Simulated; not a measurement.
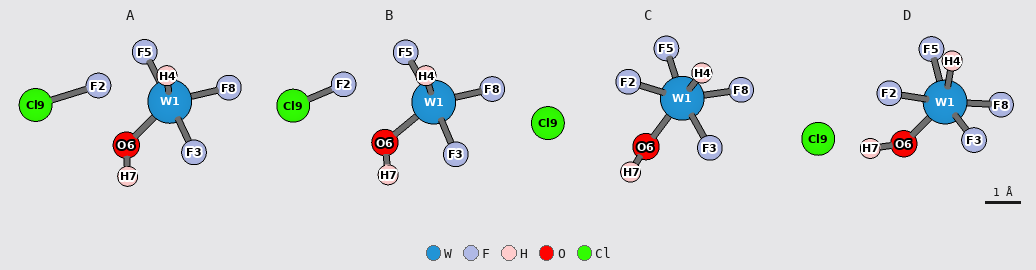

4 geometries from one relaxation of WH₂OClF₄ (multiplicity 2), in shuffled order. A ball-and-stick model, seen at a tilt.

The run was meant to prepare an end point of a later path (reaction) calculation, from a guessed geometry; whether the relaxed structure still is that end point isn't judged here.

Level of theory: UKS PBE/def2-SVP. Settings: collinear spin; force threshold 0.03 eV/Å; at most 50 steps.

> Order the frames from highest to lowest energy.

B, A, C, D. They are steps 0, 6, 12, 23, at +263.0 kJ/mol, +200.2 kJ/mol, +37.4 kJ/mol relative to the last. Over 23 geometry steps the energy falls by 263.0 kJ/mol. Largest force component: 2.1 eV/Å at the start, 0.028 eV/Å at the end. The largest move after the best rigid fit is that of H7, 1.28 Å. Largest moves by element: H 1.28 Å, Cl 1.02 Å, F 0.86 Å, W 0.27 Å, O 0.09 Å. Some distances before and after: H7–Cl9 3.646 → 1.886 Å, W1–F2 3.052 → 1.984 Å, F2–Cl9 1.596 → 2.457 Å, W1–F3 1.923 → 1.860 Å. New bonds form, among them: W1–F2 (3.05 → 1.98 Å). Bonds break, among them: F2–Cl9 (1.60 → 2.46 Å). Bond angles that change, for instance: H4–W1–O6 113.8° → 144.0°, O6–W1–F8 134.6° → 108.8°, F3–W1–O6 84.4° → 100.3°. Among other motions, groups turn about W1–O6 by about 95°.

Limits of the set-up: the start holds two separate molecules, 2.4 Å apart at their closest, whose relative position is a soft coordinate and is computed without a dispersion correction.

The PBE/def2-SVP relaxation behind this (9 atoms in its input) took 1.7 min of wall time on 4 threads of Arm Neoverse V1, with a peak memory of 0.27 GiB. The command was `dft run input.yaml --threads 4 --pin off --max-ram 5120MiB --backend cpu --events-out ev --progress --plain --runs-dir out`. The host was shared with other jobs. The program was a development build.
